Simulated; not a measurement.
# Structure: Free-standing square Ni monolayer, spacing 2.976 A

Free-standing square Ni monolayer, spacing 2.976 A; a = 2.976 Å in the plane. The picture shows the structure after relaxing the atoms with PBE.

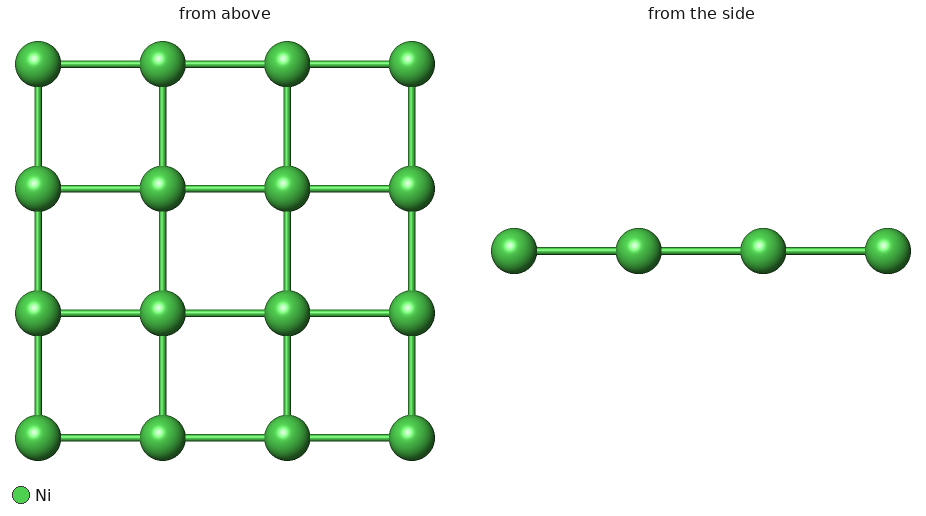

All atoms lie in one plane. Each Ni has four Ni neighbours, 2.98 Å away, in a flat square.

The run (relaxation of atoms, PBE, spin-polarised, Ni, 1 atom, k-mesh 12×12×1, cutoff 420 eV) took 2.1 s on 4 threads of Arm Neoverse V2, shared host.
